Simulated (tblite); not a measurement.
**C₆H₁₄Si: geometry relaxation (part 1 of 4)**

C₆H₁₄Si (allyltrimethylsilane), SMILES C=CC[Si](C)(C)C, computed with GFN2-xTB geometry optimisation, gas phase (tblite 0.8.0).

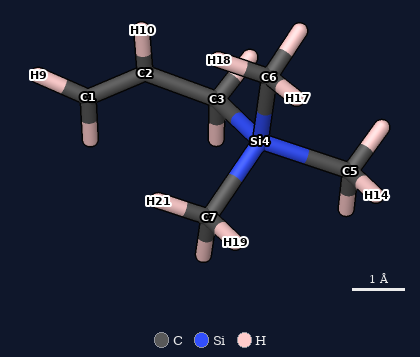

*The structure as given in the input (stick view, seen at a tilt; atoms are numbered from 1 in the order of the input).*

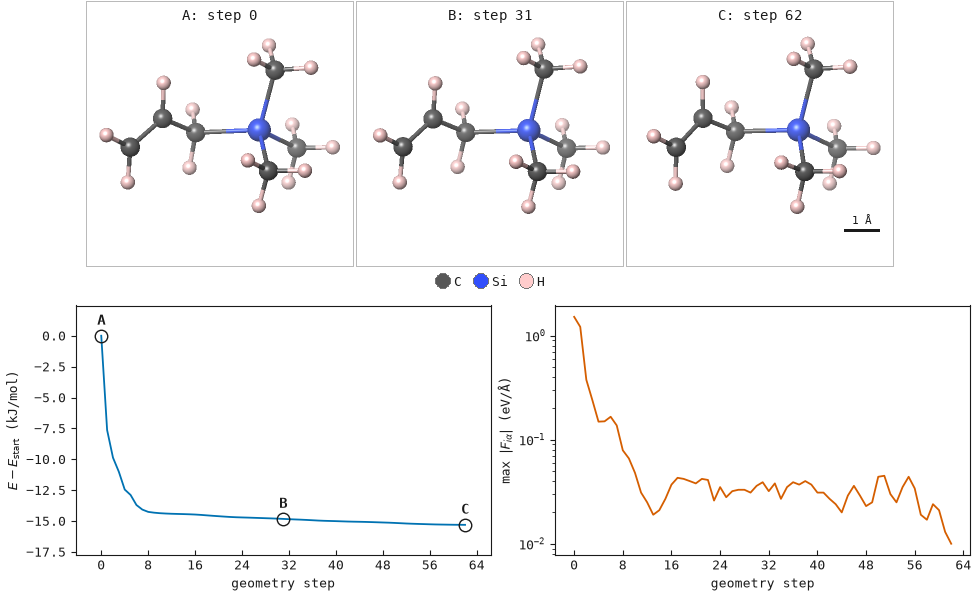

*Frames of the relaxation (ball-and-stick view, seen at a tilt) above the curves, on which the letters mark them (steps are counted from 0).*

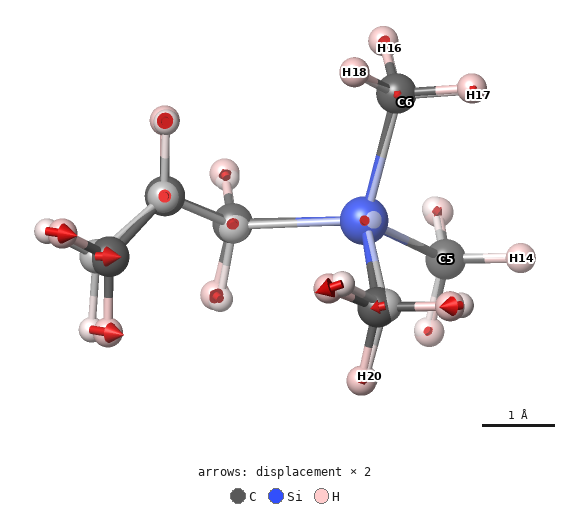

*Start (faint) and end (solid) with the displacements as red arrows, magnified 2 times (ball-and-stick view, seen at a tilt). The two geometries are laid on each other by the best rigid fit.*

After 62 geometry steps the energy has fallen by 15.3 kJ/mol. The largest force component goes from 1.5 to 0.01 eV/Å. The atom that moves furthest after the best rigid fit is H8 (0.28 Å). Largest moves by element: H 0.28 Å, C 0.19 Å, Si 0.06 Å. Among the contacts that change: Si4–C6 1.863 → 1.908 Å, Si4–C7 1.869 → 1.906 Å, C6–H16 1.122 → 1.086 Å, C2–C3 1.517 → 1.486 Å. Among the angles that change: Si4–C3–H11 107.0° → 109.5°, H20–C7–H21 109.7° → 107.4°, C1–C2–C3 122.8° → 124.9°. (Atoms are counted from 1 in the order of the input.)

The input that produced these results follows, with the program's output.

The input
```
{"job": {"kind": "relax", "xc": "GFN2-xTB", "basis": "xTB"}, "charge": 0, "multiplicity": 1}
C      2.667500    -0.203800    -1.699700
C      1.970200     0.432000    -0.738300
C      1.271600    -0.301500     0.391000
Si    -0.638500    -0.010700     0.370900
C     -1.377500    -0.976900     1.847000
C     -1.027700     1.799300     0.576800
C     -1.368200    -0.656800    -1.223800
H      2.710400    -1.271400    -1.752400
H      3.180000     0.364700    -2.460400
H      1.969400     1.509700    -0.687800
H      1.430800    -1.377600     0.330900
H      1.641400     0.045000     1.349600
H     -0.967600    -0.616600     2.799300
H     -2.452300    -0.843200     1.859600
H     -1.168000    -2.025200     1.744900
H     -0.578900     2.194200     1.526700
H     -2.096100     1.972600     0.633100
H     -0.622400     2.362100    -0.261000
H     -2.458800    -0.542200    -1.203500
H     -1.127100    -1.720200    -1.339900
H     -0.976100    -0.099300    -2.064000
```

The first line tells a small driver script what to run in tblite; the rest is the geometry in Å.

Launch command:
```bash
OMP_NUM_THREADS=1 python <driver script> task.json out
```

The program's output
```
step      E/eV     max force
  0    -589.17775    1.736
  1    -589.25689    1.404
  2    -589.28004    0.393
  3    -589.29190    0.304
  4    -589.30679    0.181
  5    -589.31134    0.175
  6    -589.31977    0.210
  7    -589.32361    0.174
  8    -589.32553    0.081
  9    -589.32620    0.070
 10    -589.32664    0.050
 11    -589.32692    0.033
 12    -589.32712    0.029
 13    -589.32726    0.028
 14    -589.32739    0.027
 15    -589.32755    0.031
 16    -589.32776    0.044
 17    -589.32807    0.046
 18    -589.32845    0.052
 19    -589.32882    0.047
 20    -589.32917    0.045
 21    -589.32950    0.049
 22    -589.32981    0.041
 23    -589.33004    0.034
 24    -589.33020    0.035
 25    -589.33034    0.034
 26    -589.33050    0.039
 27    -589.33067    0.043
 28    -589.33084    0.038
 29    -589.33101    0.031
 30    -589.33120    0.039
 31    -589.33142    0.040
 32    -589.33166    0.045
 33    -589.33187    0.041
 34    -589.33206    0.030
 35    -589.33229    0.039
 36    -589.33255    0.039
 37    -589.33282    0.042
 38    -589.33302    0.041
 39    -589.33316    0.037
 40    -589.33330    0.031
 41    -589.33347    0.035
 42    -589.33363    0.030
 43    -589.33375    0.026
 44    -589.33384    0.022
 45    -589.33395    0.033
 46    -589.33410    0.042
 47    -589.33426    0.034
 48    -589.33443    0.029
 49    -589.33459    0.028
 50    -589.33480    0.045
 51    -589.33504    0.045
 52    -589.33529    0.033
 53    -589.33548    0.026
 54    -589.33564    0.035
 55    -589.33579    0.044
 56    -589.33595    0.034
 57    -589.33608    0.021
 58    -589.33617    0.022
 59    -589.33625    0.025
 60    -589.33633    0.022
 61    -589.33638    0.013
 62    -589.33640    0.010
```

Trajectory as extended XYZ (Å, eV, eV/Å), 38 of the 63 frames kept, from step=0 to step=62
```
21
Properties=species:S:1:pos:R:3:forces:R:3 step=0 energy=-589.17775
C     2.6675   -0.2038   -1.6997   -0.8480   1.1820   0.9470
C     1.9702    0.4320   -0.7383    0.7370  -1.5140  -0.0930
C     1.2716   -0.3015    0.3910   -0.2710   0.4740  -0.7590
Si   -0.6385   -0.0107    0.3709    0.5760  -0.6420   0.7140
C    -1.3775   -0.9769    1.8470    0.1870   0.5700   0.0560
C    -1.0277    1.7993    0.5768    0.3480   1.0140   0.8620
C    -1.3682   -0.6568   -1.2238   -0.4510  -0.4310  -0.2450
H     2.7104   -1.2714   -1.7524    0.0280  -0.1710  -0.0250
H     3.1800    0.3647   -2.4604   -0.0330  -0.1560  -0.0230
H     1.9694    1.5097   -0.6878   -0.1150  -0.0120  -0.0060
H     1.4308   -1.3776    0.3309    0.2590   0.0980  -0.0930
H     1.6414    0.0450    1.3496    0.1990   0.0750   0.0630
H    -0.9676   -0.6166    2.7993   -0.2100  -0.2280  -0.3060
H    -2.4523   -0.8432    1.8596   -0.0580  -0.0500   0.1460
H    -1.1680   -2.0252    1.7449    0.0390  -0.3550   0.1290
H    -0.5789    2.1942    1.5267   -0.3940  -0.2200  -0.9270
H    -2.0961    1.9726    0.6331   -0.0130   0.1060  -0.0440
H    -0.6224    2.3621   -0.2610   -0.0990   0.1510   0.1720
H    -2.4588   -0.5422   -1.2035    0.3330  -0.1370  -0.1820
H    -1.1271   -1.7202   -1.3399   -0.1720   0.3720  -0.1820
H    -0.9761   -0.0993   -2.0640   -0.0420  -0.1270  -0.2030
21
Properties=species:S:1:pos:R:3:forces:R:3 step=2 energy=-589.28004
C     2.6583   -0.1906   -1.6931   -0.2660   0.0230   0.2810
C     1.9786    0.4125   -0.7250    0.3760  -0.0500  -0.1020
C     1.2668   -0.2929    0.3754    0.0400  -0.1060   0.1950
Si   -0.6259   -0.0227    0.3863   -0.0130   0.1260   0.0060
C    -1.3740   -0.9678    1.8477   -0.0540  -0.2100  -0.0250
C    -1.0213    1.8193    0.5930   -0.1000  -0.1430  -0.2120
C    -1.3764   -0.6644   -1.2284    0.1210   0.1220   0.0710
H     2.7107   -1.2698   -1.7527    0.0040   0.1430  -0.0150
H     3.1777    0.3602   -2.4591   -0.0400  -0.0200  -0.0040
H     1.9661    1.5027   -0.6881   -0.0980  -0.2830   0.0470
H     1.4378   -1.3735    0.3283    0.1840   0.1690  -0.0940
H     1.6462    0.0466    1.3481    0.0540   0.0010  -0.2220
H    -0.9725   -0.6220    2.7934   -0.0510  -0.0680   0.0540
H    -2.4531   -0.8444    1.8637    0.0400  -0.0130   0.0950
H    -1.1676   -2.0314    1.7491   -0.0330   0.0490   0.1470
H    -0.5868    2.1918    1.5075    0.0590   0.2530   0.0870
H    -2.0955    1.9758    0.6322    0.0590   0.1040   0.0040
H    -0.6249    2.3670   -0.2558   -0.0370   0.1910   0.1280
H    -2.4525   -0.5460   -1.2088   -0.0670  -0.0890  -0.1450
H    -1.1317   -1.7128   -1.3459   -0.0990  -0.0440  -0.2140
H    -0.9779   -0.1037   -2.0688   -0.0780  -0.1550  -0.0800
21
Properties=species:S:1:pos:R:3:forces:R:3 step=3 energy=-589.29190
C     2.6556   -0.1916   -1.6914   -0.1520   0.1190   0.1600
C     1.9830    0.4126   -0.7219    0.2390  -0.1810  -0.0520
C     1.2671   -0.2938    0.3768    0.0470  -0.0270   0.0950
Si   -0.6248   -0.0218    0.3879   -0.0350   0.0790  -0.0250
C    -1.3746   -0.9704    1.8472   -0.0330  -0.0890   0.0150
C    -1.0223    1.8189    0.5912   -0.0250  -0.0790  -0.0790
C    -1.3752   -0.6631   -1.2277    0.0580   0.0490   0.0590
H     2.7108   -1.2666   -1.7529   -0.0010   0.0130  -0.0100
H     3.1766    0.3593   -2.4586   -0.0630  -0.0330   0.0270
H     1.9643    1.4967   -0.6875   -0.0780  -0.0940   0.0580
H     1.4414   -1.3703    0.3266    0.1790   0.0640  -0.0830
H     1.6476    0.0467    1.3442    0.0810   0.0230  -0.1040
H    -0.9738   -0.6236    2.7937   -0.0470  -0.0690   0.0410
H    -2.4525   -0.8447    1.8656    0.0120  -0.0180   0.0800
H    -1.1681   -2.0310    1.7519   -0.0190  -0.0450   0.1230
H    -0.5867    2.1956    1.5070    0.0220   0.2050   0.0240
H    -2.0945    1.9778    0.6322    0.0060   0.0960   0.0010
H    -0.6258    2.3705   -0.2533   -0.0220   0.1910   0.0730
H    -2.4530   -0.5478   -1.2116   -0.0300  -0.0740  -0.1240
H    -1.1337   -1.7128   -1.3499   -0.0860  -0.0190  -0.1820
H    -0.9793   -0.1066   -2.0705   -0.0520  -0.1110  -0.0970
21
Properties=species:S:1:pos:R:3:forces:R:3 step=5 energy=-589.31134
C     2.6490   -0.1906   -1.6885    0.0850  -0.0330  -0.0560
C     1.9966    0.4053   -0.7094   -0.0990  -0.0010  -0.0350
C     1.2697   -0.2952    0.3793    0.0480  -0.0260   0.0180
Si   -0.6230   -0.0194    0.3911   -0.0490  -0.0300  -0.0680
C    -1.3760   -0.9764    1.8481    0.0080   0.0160   0.0460
C    -1.0229    1.8201    0.5892    0.0360   0.1160   0.0580
C    -1.3730   -0.6613   -1.2258   -0.0540  -0.0690  -0.0950
H     2.7106   -1.2612   -1.7536   -0.0060  -0.1460  -0.0070
H     3.1702    0.3556   -2.4557   -0.0350   0.0480  -0.0190
H     1.9568    1.4826   -0.6828   -0.0120   0.1500   0.0790
H     1.4585   -1.3634    0.3192    0.1120  -0.1270  -0.0150
H     1.6563    0.0494    1.3352    0.0980   0.0470   0.1370
H    -0.9791   -0.6309    2.7959   -0.0020  -0.0280   0.0660
H    -2.4520   -0.8466    1.8737   -0.0400  -0.0270   0.0300
H    -1.1699   -2.0358    1.7637   -0.0130  -0.1020   0.0540
H    -0.5874    2.2121    1.5029   -0.0160   0.0930  -0.0070
H    -2.0931    1.9868    0.6320   -0.0330   0.0470   0.0010
H    -0.6286    2.3879   -0.2450   -0.0040   0.1170  -0.0160
H    -2.4536   -0.5552   -1.2237    0.0040  -0.0140  -0.0440
H    -1.1424   -1.7123   -1.3670   -0.0250  -0.0190  -0.0650
H    -0.9845   -0.1177   -2.0797   -0.0020  -0.0120  -0.0620
21
Properties=species:S:1:pos:R:3:forces:R:3 step=7 energy=-589.32361
C     2.6491   -0.1943   -1.6881    0.0390  -0.0360  -0.0110
C     1.9998    0.4019   -0.7056   -0.1370   0.0940  -0.0510
C     1.2765   -0.3001    0.3849    0.0520  -0.0240   0.0220
Si   -0.6256   -0.0194    0.3880    0.0410  -0.0300   0.0200
C    -1.3769   -0.9818    1.8524   -0.0010  -0.0260   0.0280
C    -1.0215    1.8306    0.5903    0.0030   0.0890   0.0010
C    -1.3752   -0.6651   -1.2334   -0.0260  -0.0380  -0.1080
H     2.7100   -1.2681   -1.7549   -0.0020  -0.0210   0.0010
H     3.1627    0.3576   -2.4562   -0.0170   0.0200  -0.0320
H     1.9500    1.4826   -0.6721    0.0390   0.0200   0.0240
H     1.4816   -1.3679    0.3126    0.0170  -0.0300   0.0760
H     1.6710    0.0548    1.3388   -0.0010  -0.0490   0.0360
H    -0.9831   -0.6389    2.8038    0.0170   0.0000   0.0160
H    -2.4544   -0.8507    1.8827    0.0100  -0.0380   0.0010
H    -1.1728   -2.0465    1.7780   -0.0290   0.0370   0.0050
H    -0.5887    2.2339    1.5008   -0.0150   0.0080   0.0170
H    -2.0940    1.9981    0.6320    0.0240   0.0130   0.0060
H    -0.6315    2.4116   -0.2395   -0.0100   0.0150  -0.0210
H    -2.4549   -0.5622   -1.2371   -0.0450   0.0240  -0.0070
H    -1.1512   -1.7147   -1.3862    0.0240  -0.0710   0.0090
H    -0.9888   -0.1274   -2.0922    0.0170   0.0430  -0.0330
21
Properties=species:S:1:pos:R:3:forces:R:3 step=8 energy=-589.32553
C     2.6503   -0.1955   -1.6879   -0.0100   0.0090   0.0130
C     1.9967    0.4031   -0.7078   -0.0660   0.0270  -0.0280
C     1.2791   -0.3017    0.3867    0.0180  -0.0060   0.0020
Si   -0.6257   -0.0201    0.3872    0.0390  -0.0100   0.0240
C    -1.3770   -0.9830    1.8541    0.0020  -0.0050   0.0090
C    -1.0210    1.8344    0.5905    0.0070   0.0160  -0.0140
C    -1.3764   -0.6669   -1.2375   -0.0010  -0.0130  -0.0420
H     2.7098   -1.2708   -1.7551   -0.0020   0.0390   0.0060
H     3.1611    0.3588   -2.4573   -0.0240  -0.0110  -0.0150
H     1.9500    1.4847   -0.6695    0.0320  -0.0210   0.0020
H     1.4859   -1.3703    0.3135    0.0090   0.0140   0.0790
H     1.6736    0.0547    1.3414   -0.0120  -0.0610  -0.0070
H    -0.9832   -0.6401    2.8059    0.0130   0.0000   0.0000
H    -2.4548   -0.8524    1.8841    0.0150  -0.0330   0.0030
H    -1.1740   -2.0479    1.7803   -0.0220   0.0360   0.0000
H    -0.5891    2.2379    1.5014   -0.0110   0.0010   0.0150
H    -2.0939    2.0002    0.6322    0.0250   0.0130   0.0060
H    -0.6321    2.4160   -0.2395   -0.0090   0.0060  -0.0160
H    -2.4563   -0.5625   -1.2394   -0.0310   0.0180  -0.0140
H    -1.1519   -1.7170   -1.3890    0.0180  -0.0510   0.0050
H    -0.9889   -0.1276   -2.0952    0.0100   0.0300  -0.0280
21
Properties=species:S:1:pos:R:3:forces:R:3 step=10 energy=-589.32664
C     2.6502   -0.1951   -1.6874   -0.0320   0.0270   0.0020
C     1.9923    0.4042   -0.7103    0.0090  -0.0250   0.0090
C     1.2806   -0.3025    0.3873   -0.0230   0.0000  -0.0020
Si   -0.6244   -0.0208    0.3874   -0.0070   0.0050  -0.0140
C    -1.3769   -0.9830    1.8551    0.0070   0.0170  -0.0060
C    -1.0202    1.8363    0.5902    0.0150  -0.0260  -0.0090
C    -1.3769   -0.6683   -1.2408    0.0140   0.0040   0.0130
H     2.7095   -1.2703   -1.7548   -0.0040   0.0360   0.0090
H     3.1593    0.3588   -2.4585   -0.0240  -0.0120  -0.0090
H     1.9516    1.4854   -0.6684    0.0070  -0.0110  -0.0060
H     1.4878   -1.3710    0.3179    0.0120   0.0100   0.0480
H     1.6741    0.0517    1.3426    0.0000  -0.0300  -0.0060
H    -0.9824   -0.6404    2.8068    0.0080   0.0010   0.0000
H    -2.4545   -0.8546    1.8847    0.0020  -0.0140   0.0060
H    -1.1754   -2.0471    1.7810   -0.0020   0.0010  -0.0010
H    -0.5899    2.2392    1.5024   -0.0040   0.0010   0.0000
H    -2.0928    2.0016    0.6326    0.0130   0.0090   0.0020
H    -0.6326    2.4178   -0.2406   -0.0020   0.0040  -0.0060
H    -2.4579   -0.5617   -1.2408    0.0160   0.0030  -0.0210
H    -1.1512   -1.7201   -1.3895   -0.0010   0.0040  -0.0060
H    -0.9884   -0.1261   -2.0975   -0.0040  -0.0040  -0.0050
21
Properties=species:S:1:pos:R:3:forces:R:3 step=12 energy=-589.32712
C     2.6484   -0.1937   -1.6874   -0.0160   0.0030  -0.0150
C     1.9908    0.4038   -0.7100    0.0150  -0.0030   0.0220
C     1.2800   -0.3030    0.3876   -0.0120  -0.0070   0.0120
Si   -0.6241   -0.0210    0.3869   -0.0230   0.0010  -0.0180
C    -1.3764   -0.9824    1.8553    0.0020   0.0030  -0.0030
C    -1.0190    1.8362    0.5896    0.0040  -0.0020   0.0000
C    -1.3763   -0.6688   -1.2418    0.0070   0.0040   0.0050
H     2.7091   -1.2678   -1.7541   -0.0070  -0.0070   0.0040
H     3.1567    0.3581   -2.4597   -0.0180   0.0110  -0.0160
H     1.9526    1.4845   -0.6682   -0.0090   0.0110   0.0020
H     1.4898   -1.3706    0.3228    0.0020  -0.0160   0.0170
H     1.6746    0.0486    1.3426    0.0010   0.0050   0.0150
H    -0.9816   -0.6407    2.8071    0.0070   0.0050  -0.0020
H    -2.4541   -0.8565    1.8855   -0.0030   0.0020   0.0050
H    -1.1762   -2.0467    1.7815    0.0110  -0.0060  -0.0050
H    -0.5905    2.2402    1.5024    0.0070  -0.0070  -0.0090
H    -2.0914    2.0030    0.6329    0.0050  -0.0020  -0.0020
H    -0.6331    2.4192   -0.2412    0.0050  -0.0050  -0.0010
H    -2.4576   -0.5613   -1.2431    0.0250  -0.0010  -0.0130
H    -1.1512   -1.7211   -1.3906   -0.0030   0.0220  -0.0050
H    -0.9885   -0.1261   -2.0990    0.0000  -0.0140   0.0070
21
Properties=species:S:1:pos:R:3:forces:R:3 step=13 energy=-589.32726
C     2.6472   -0.1931   -1.6878   -0.0100  -0.0060  -0.0130
C     1.9908    0.4035   -0.7092    0.0080   0.0070   0.0170
C     1.2796   -0.3034    0.3880    0.0020  -0.0080   0.0160
Si   -0.6245   -0.0210    0.3864   -0.0120  -0.0010  -0.0040
C    -1.3762   -0.9822    1.8553   -0.0020  -0.0050   0.0000
C    -1.0185    1.8361    0.5893   -0.0020   0.0090   0.0000
C    -1.3759   -0.6688   -1.2421    0.0030   0.0040  -0.0050
H     2.7088   -1.2670   -1.7538   -0.0080  -0.0150   0.0000
H     3.1554    0.3581   -2.4605   -0.0180   0.0160  -0.0150
H     1.9526    1.4843   -0.6680   -0.0120   0.0100   0.0070
H     1.4907   -1.3709    0.3248   -0.0040  -0.0180   0.0070
H     1.6748    0.0477    1.3429   -0.0050   0.0140   0.0190
H    -0.9812   -0.6407    2.8073    0.0060   0.0060  -0.0060
H    -2.4541   -0.8571    1.8860   -0.0020   0.0060   0.0050
H    -1.1762   -2.0467    1.7817    0.0130  -0.0010  -0.0060
H    -0.5905    2.2405    1.5022    0.0110  -0.0100  -0.0090
H    -2.0907    2.0035    0.6329    0.0000  -0.0040  -0.0030
H    -0.6332    2.4197   -0.2413    0.0080  -0.0080  -0.0010
H    -2.4568   -0.5613   -1.2444    0.0130   0.0000  -0.0090
H    -1.1513   -1.7209   -1.3912    0.0020   0.0130  -0.0030
H    -0.9886   -0.1265   -2.0995    0.0080  -0.0080   0.0030
21
Properties=species:S:1:pos:R:3:forces:R:3 step=15 energy=-589.32755
C     2.6445   -0.1924   -1.6889   -0.0040  -0.0100   0.0040
C     1.9911    0.4034   -0.7073   -0.0050   0.0060   0.0010
C     1.2791   -0.3045    0.3898    0.0240   0.0000   0.0120
Si   -0.6258   -0.0210    0.3853    0.0220  -0.0030   0.0210
C    -1.3760   -0.9820    1.8553   -0.0040  -0.0100   0.0010
C    -1.0177    1.8362    0.5887   -0.0060   0.0070  -0.0030
C    -1.3750   -0.6686   -1.2428   -0.0010   0.0020  -0.0130
H     2.7077   -1.2666   -1.7533   -0.0110  -0.0070  -0.0070
H     3.1516    0.3591   -2.4628   -0.0270   0.0080  -0.0010
H     1.9520    1.4847   -0.6672   -0.0130  -0.0080   0.0150
H     1.4917   -1.3723    0.3290   -0.0120  -0.0020  -0.0050
H     1.6747    0.0469    1.3447   -0.0160   0.0180   0.0140
H    -0.9801   -0.6402    2.8069    0.0030   0.0040  -0.0130
H    -2.4541   -0.8579    1.8872    0.0020   0.0060   0.0050
H    -1.1754   -2.0466    1.7814    0.0120   0.0060  -0.0050
H    -0.5897    2.2402    1.5015    0.0170  -0.0090  -0.0030
H    -2.0897    2.0041    0.6328   -0.0070  -0.0020  -0.0040
H    -0.6327    2.4200   -0.2418    0.0110  -0.0070  -0.0040
H    -2.4551   -0.5610   -1.2470   -0.0170   0.0040  -0.0030
H    -1.1513   -1.7201   -1.3923    0.0100  -0.0120  -0.0010
H    -0.9879   -0.1275   -2.1002    0.0230   0.0080  -0.0120
```

Timing: the GFN2-xTB geometry optimisation behind this (21 atoms in its input) took 0.63 s of wall time on one thread of Arm Neoverse V2. The host was shared, so the time is rough.
